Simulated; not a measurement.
## C$_{2}$H$_{9}$NSi$_{2}$: nudged elastic band (part 2 of 2)

C$_{2}$H$_{9}$NSi$_{2}$; RKS PBE0-D4/STO-3G. It belongs to a series of runs on one base structure; here: band between the two ends.

Geometry of the input (Å):
```
C  -1.8078  -0.6476  1.3667
N  -1.3445  -1.1373  0.2627
Si -0.2082  -0.0872  -0.6926
C  -0.1177  1.6747  -0.0580
Si 1.8068  -1.0888  -0.6976
H  -1.5983  0.3540  1.7961
H  -2.4956  -1.2587  1.9805
H  -0.7666  -0.0596  -2.0270
H  -1.1075  2.1400  -0.0250
H  0.3132  1.7293  0.9460
H  0.5098  2.2795  -0.7200
H  2.3320  -1.1969  0.6421
H  2.7431  -0.3178  -1.4805
H  1.7284  -2.4130  -1.2647
```

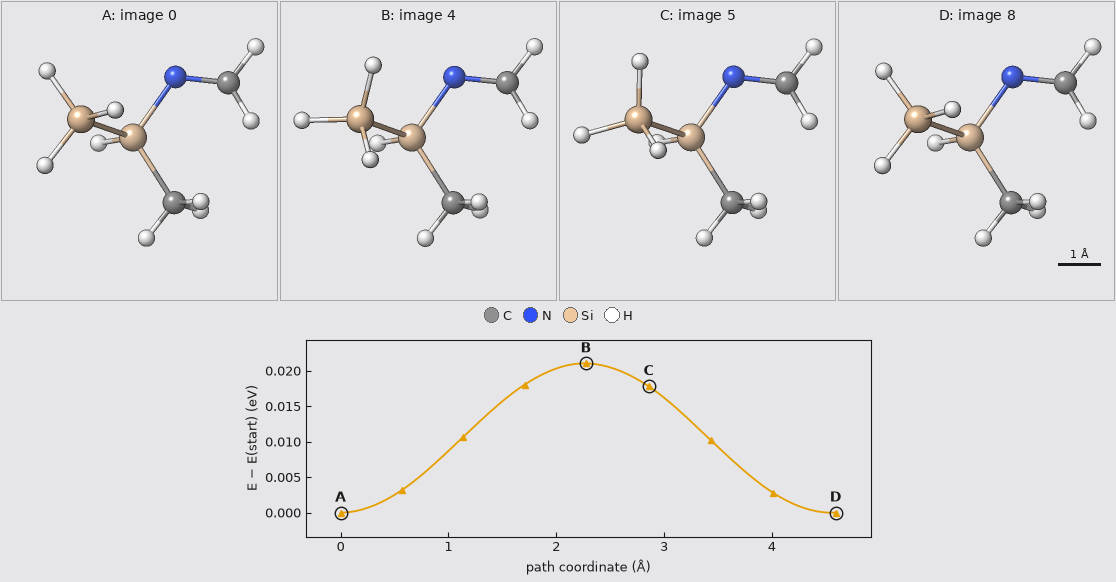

Figure 1. Images of the last band (counted from 0; ball-and-stick, seen at a tilt) above the energy along the path; the line is a cubic interpolation that uses the forces. The highest image is number 4, 0.021 eV above the start and 0.021 eV above the end (the climbing image); start and end have the same energy. The path is 4.59 Å long. The band converged in 32 iterations.

```
Total energy: -19228.01025464 eV, -706.6163436446 hartree
Atom 0 at    -1.714887    -0.525717     1.521666 Å, force     0.006367     0.007613    -0.008141 eV/Å
Atom 1 at    -1.316607    -1.115148     0.441339 Å, force    -0.001544    -0.005305     0.003368 eV/Å
Atom 2 at    -0.245210    -0.158452    -0.674086 Å, force    -0.003619    -0.002948     0.000610 eV/Å
Atom 3 at    -0.156055     1.661321    -0.231591 Å, force    -0.000341     0.001130    -0.002667 eV/Å
Atom 4 at     1.786244    -1.135241    -0.672306 Å, force     0.002207     0.001534     0.002247 eV/Å
Atom 5 at    -1.485224     0.511604     1.841966 Å, force    -0.003968     0.000068     0.006262 eV/Å
Atom 6 at    -2.360236    -1.077284     2.230640 Å, force    -0.000703    -0.000146    -0.001488 eV/Å
Atom 7 at    -0.873628    -0.275488    -1.972004 Å, force    -0.000225    -0.000714     0.001357 eV/Å
Atom 8 at    -1.152862     2.109111    -0.174461 Å, force     0.000268    -0.000633    -0.000547 eV/Å
Atom 9 at     0.344133     1.828593     0.726754 Å, force    -0.001036    -0.000256     0.001342 eV/Å
Atom 10 at     0.407094     2.204887    -0.996671 Å, force     0.002171     0.000324     0.002374 eV/Å
Atom 11 at     1.822750    -2.254432     0.237610 Å, force     0.000443     0.000180    -0.000863 eV/Å
Atom 12 at     2.798105    -0.191637    -0.260450 Å, force     0.000127    -0.000055    -0.000136 eV/Å
Atom 13 at     2.133482    -1.611416    -1.989505 Å, force    -0.000146    -0.000792    -0.003719 eV/Å
Dipole moment:     0.151526     0.319838     0.008099 e Å
this run last wrote the band of iteration 32 to [file]
```

## The last band as extended XYZ (Å, eV, eV/Å)
```
14
Properties=species:S:1:pos:R:3:forces:R:3 image=0 energy=-19228.03128
C    -1.8078   -0.6476    1.3667   -0.0013   0.0006   0.0008
N    -1.3445   -1.1373    0.2627    0.0011  -0.0004  -0.0008
Si   -0.2082   -0.0872   -0.6926   -0.0004   0.0000  -0.0001
C    -0.1177    1.6747   -0.0580   -0.0016   0.0005  -0.0003
Si    1.8068   -1.0888   -0.6976    0.0000   0.0000   0.0003
H    -1.5983    0.3540    1.7961    0.0007   0.0007  -0.0002
H    -2.4956   -1.2587    1.9805   -0.0002  -0.0008  -0.0001
H    -0.7666   -0.0596   -2.0270   -0.0001  -0.0001   0.0000
H    -1.1075    2.1400   -0.0250    0.0002  -0.0009   0.0000
H     0.3132    1.7293    0.9460    0.0008   0.0005   0.0004
H     0.5098    2.2795   -0.7200    0.0009   0.0000   0.0004
H     2.3320   -1.1969    0.6421   -0.0001   0.0001  -0.0002
H     2.7431   -0.3178   -1.4805   -0.0001   0.0001  -0.0002
H     1.7284   -2.4130   -1.2647    0.0000  -0.0002   0.0000
14
Properties=species:S:1:pos:R:3:forces:R:3 image=1 energy=-19228.02808
C    -1.7840   -0.6198    1.4080   -0.0010   0.0003  -0.0011
N    -1.3335   -1.1375    0.3116   -0.0004  -0.0005  -0.0015
Si   -0.2171   -0.1073   -0.6879    0.0001   0.0007  -0.0006
C    -0.1301    1.6722   -0.1037    0.0002   0.0000   0.0012
Si    1.8038   -1.0986   -0.6909   -0.0002   0.0000   0.0002
H    -1.5749    0.3949    1.8058    0.0001  -0.0012   0.0004
H    -2.4587   -1.2174    2.0490   -0.0003  -0.0010  -0.0011
H    -0.7940   -0.1185   -2.0146    0.0007   0.0013  -0.0003
H    -1.1227    2.1314   -0.0702    0.0003   0.0003   0.0009
H     0.3145    1.7588    0.8920    0.0000  -0.0005   0.0010
H     0.4838    2.2617   -0.7917    0.0005   0.0005   0.0012
H     2.1933   -1.4824    0.6444    0.0023   0.0051   0.0012
H     2.8025   -0.1893   -1.2007   -0.0006  -0.0015  -0.0055
H     1.8040   -2.2776   -1.5222   -0.0017  -0.0034   0.0040
14
Properties=species:S:1:pos:R:3:forces:R:3 image=2 energy=-19228.02058
C    -1.7630   -0.5914    1.4446    0.0030  -0.0030  -0.0001
N    -1.3287   -1.1327    0.3529    0.0001  -0.0011  -0.0020
Si   -0.2266   -0.1243   -0.6841    0.0013   0.0023   0.0008
C    -0.1388    1.6689   -0.1438   -0.0004  -0.0002   0.0017
Si    1.7991   -1.1094   -0.6859   -0.0007  -0.0013  -0.0020
H    -1.5477    0.4314    1.8175   -0.0016  -0.0011   0.0000
H    -2.4277   -1.1752    2.1084   -0.0023   0.0004  -0.0021
H    -0.8204   -0.1683   -2.0027    0.0006   0.0026  -0.0010
H    -1.1327    2.1251   -0.1070    0.0005   0.0003   0.0006
H     0.3199    1.7812    0.8429   -0.0002  -0.0004   0.0013
H     0.4631    2.2439   -0.8545    0.0003   0.0006   0.0015
H     2.0570   -1.7673    0.5721    0.0021   0.0071   0.0038
H     2.8323   -0.1223   -0.8911    0.0006  -0.0009  -0.0074
H     1.9013   -2.0890   -1.7403   -0.0033  -0.0053   0.0048
14
Properties=species:S:1:pos:R:3:forces:R:3 image=3 energy=-19228.01322
C    -1.7404   -0.5607    1.4826    0.0081   0.0044  -0.0100
N    -1.3223   -1.1249    0.3962   -0.0067  -0.0085   0.0019
Si   -0.2359   -0.1403   -0.6793    0.0045   0.0056   0.0007
C    -0.1463    1.6658   -0.1841    0.0003  -0.0001   0.0016
Si    1.7929   -1.1219   -0.6824   -0.0014  -0.0024  -0.0015
H    -1.5190    0.4696    1.8302   -0.0037   0.0003   0.0045
H    -2.3959   -1.1297    2.1680   -0.0022  -0.0019   0.0006
H    -0.8487   -0.2174   -1.9876    0.0007   0.0002  -0.0005
H    -1.1406    2.1212   -0.1488    0.0002   0.0005   0.0010
H     0.3219    1.8027    0.7950    0.0001  -0.0005   0.0010
H     0.4478    2.2245   -0.9141   -0.0002   0.0001   0.0006
H     1.9309   -2.0321    0.4286    0.0014   0.0050   0.0043
H     2.8314   -0.1252   -0.5730    0.0009   0.0001  -0.0058
H     2.0114   -1.8607   -1.9025   -0.0017  -0.0029   0.0014
14
Properties=species:S:1:pos:R:3:forces:R:3 image=4 energy=-19228.01024
C    -1.7149   -0.5257    1.5217    0.0064   0.0076  -0.0081
N    -1.3166   -1.1151    0.4413   -0.0015  -0.0053   0.0034
Si   -0.2452   -0.1585   -0.6741   -0.0036  -0.0029   0.0006
C    -0.1561    1.6613   -0.2316   -0.0003   0.0011  -0.0027
Si    1.7862   -1.1352   -0.6723    0.0022   0.0015   0.0022
H    -1.4852    0.5116    1.8420   -0.0040   0.0001   0.0063
H    -2.3602   -1.0773    2.2306   -0.0007  -0.0001  -0.0015
H    -0.8736   -0.2755   -1.9720   -0.0002  -0.0007   0.0014
H    -1.1529    2.1091   -0.1745    0.0003  -0.0006  -0.0005
H     0.3441    1.8286    0.7268   -0.0010  -0.0003   0.0013
H     0.4071    2.2049   -0.9967    0.0022   0.0003   0.0024
H     1.8228   -2.2544    0.2376    0.0004   0.0002  -0.0009
H     2.7981   -0.1916   -0.2605    0.0001  -0.0001  -0.0001
H     2.1335   -1.6114   -1.9895   -0.0001  -0.0008  -0.0037
14
Properties=species:S:1:pos:R:3:forces:R:3 image=5 energy=-19228.01345
C    -1.7261   -0.5141    1.5316    0.0230   0.0180  -0.0105
N    -1.2889   -1.1268    0.4798   -0.0189  -0.0162   0.0060
Si   -0.2407   -0.1732   -0.6590    0.0086   0.0082  -0.0034
C    -0.1588    1.6519   -0.2369    0.0004   0.0004  -0.0026
Si    1.8000   -1.1286   -0.6803   -0.0021  -0.0017   0.0057
H    -1.5367    0.5412    1.8179   -0.0075  -0.0003   0.0085
H    -2.3638   -1.0622    2.2499   -0.0006  -0.0045   0.0009
H    -0.8861   -0.3106   -1.9466    0.0003  -0.0038   0.0005
H    -1.1558    2.1012   -0.2008   -0.0009  -0.0001  -0.0007
H     0.3258    1.8287    0.7278   -0.0008  -0.0005  -0.0012
H     0.4177    2.1870   -0.9979   -0.0017  -0.0001  -0.0007
H     1.7722   -2.4296   -0.0573   -0.0007  -0.0030  -0.0052
H     2.7499   -0.3090    0.0335   -0.0003  -0.0027   0.0036
H     2.2784   -1.2852   -2.0330    0.0012   0.0064  -0.0008
14
Properties=species:S:1:pos:R:3:forces:R:3 image=6 energy=-19228.02109
C    -1.7215   -0.5155    1.5353   -0.0013   0.0064   0.0041
N    -1.2866   -1.1287    0.4830   -0.0024  -0.0101   0.0020
Si   -0.2400   -0.1762   -0.6583    0.0030   0.0054  -0.0034
C    -0.1655    1.6509   -0.2442    0.0003  -0.0015  -0.0018
Si    1.8027   -1.1239   -0.6748    0.0000   0.0004   0.0009
H    -1.5346    0.5402    1.8218    0.0024  -0.0005   0.0002
H    -2.3574   -1.0648    2.2546    0.0019   0.0016   0.0012
H    -0.8808   -0.3236   -1.9471   -0.0006  -0.0020   0.0002
H    -1.1645    2.0959   -0.2094   -0.0004  -0.0005  -0.0014
H     0.3183    1.8332    0.7199   -0.0003   0.0012  -0.0015
H     0.4083    2.1859   -1.0074   -0.0009  -0.0002  -0.0013
H     1.7251   -2.5351   -0.3858   -0.0012  -0.0021  -0.0073
H     2.6601   -0.5071    0.3089   -0.0035  -0.0045   0.0060
H     2.4236   -0.9606   -1.9676    0.0030   0.0065   0.0021
14
Properties=species:S:1:pos:R:3:forces:R:3 image=7 energy=-19228.02850
C    -1.7140   -0.5192    1.5376    0.0025   0.0058   0.0007
N    -1.2865   -1.1316    0.4816   -0.0022  -0.0064   0.0007
Si   -0.2414   -0.1784   -0.6608    0.0030   0.0020   0.0012
C    -0.1730    1.6497   -0.2503   -0.0008   0.0002  -0.0033
Si    1.8032   -1.1190   -0.6692   -0.0008   0.0001   0.0000
H    -1.5221    0.5354    1.8249   -0.0006  -0.0005   0.0013
H    -2.3475   -1.0679    2.2594    0.0008   0.0001   0.0005
H    -0.8769   -0.3308   -1.9516   -0.0010  -0.0009   0.0001
H    -1.1736    2.0915   -0.2192   -0.0002   0.0001  -0.0003
H     0.3074    1.8362    0.7147    0.0001   0.0004  -0.0010
H     0.4008    2.1847   -1.0135   -0.0005  -0.0004  -0.0012
H     1.7146   -2.5574   -0.7333    0.0002   0.0001  -0.0047
H     2.5379   -0.7608    0.5201   -0.0019  -0.0047   0.0027
H     2.5583   -0.6617   -1.8114    0.0015   0.0041   0.0032
14
Properties=species:S:1:pos:R:3:forces:R:3 image=8 energy=-19228.03126
C    -1.7006   -0.5210    1.5446   -0.0007   0.0012   0.0021
N    -1.2866   -1.1326    0.4828   -0.0001  -0.0028  -0.0026
Si   -0.2445   -0.1812   -0.6639    0.0011   0.0009   0.0012
C    -0.1840    1.6495   -0.2638   -0.0005   0.0003   0.0002
Si    1.8024   -1.1158   -0.6613    0.0014   0.0001  -0.0002
H    -1.5006    0.5316    1.8333    0.0002   0.0015  -0.0008
H    -2.3297   -1.0686    2.2711   -0.0007  -0.0008   0.0001
H    -0.8761   -0.3416   -1.9556   -0.0012  -0.0003   0.0000
H    -1.1870    2.0856   -0.2313    0.0002   0.0001   0.0000
H     0.2993    1.8454    0.6978    0.0003  -0.0001   0.0003
H     0.3835    2.1826   -1.0331    0.0000   0.0001   0.0000
H     1.7436   -2.4990   -1.0664    0.0000   0.0001   0.0005
H     2.3971   -1.0500    0.6519    0.0001   0.0001  -0.0004
H     2.6702   -0.4142   -1.5771    0.0000  -0.0004  -0.0004
```

## Results in brief

- outcome: converged
- highest image above the start: 0.021 eV
- highest image above the end: 0.021 eV
- hardware: 1 thread of Intel Xeon (Granite Rapids), 128 GiB of memory available, shared host
- wall time: 6.3 min
- peak memory: 0.14 GiB

## Remarks

Whether the highest image is a saddle point, and of what order, was not checked.
